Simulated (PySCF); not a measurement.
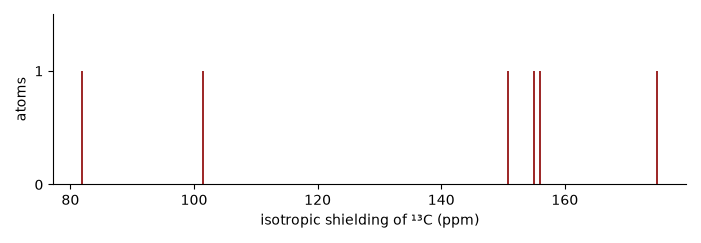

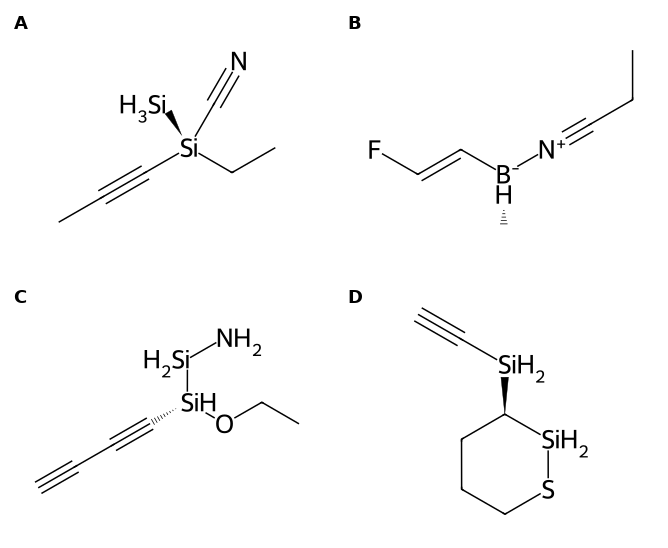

The sticks are computed shieldings of one of the molecules, for one fixed geometry (GFN2-xTB) with near-equal lines merged to their mean. Low shielding means a high chemical shift. Method: GIAO PBE0/pcSseg-1 NMR shielding, non-relativistic, gas phase (PySCF 2.14.0).

Question: Which molecule gives this pattern?

Answer: D, `C#C[SiH2][C@@H]1CCCS[SiH2]1`. Its 6 C atoms give lines at 81.9, 101.4, 150.8, 155.0, 155.9, 175.0 ppm.

The geometry is semi-empirical. Around B, Si such bond lengths and angles can be off by a tenth of an ångström or more and by several degrees, and values that hang on the shape move with them.

Run times: 4 timed runs behind this (PBE0/pcSseg-1 NMR shielding; inputs of 20 to 21 atoms) took 83 s to 2.1 min of wall time each, on one thread of Arm Neoverse N1. The hosts were shared with other jobs.
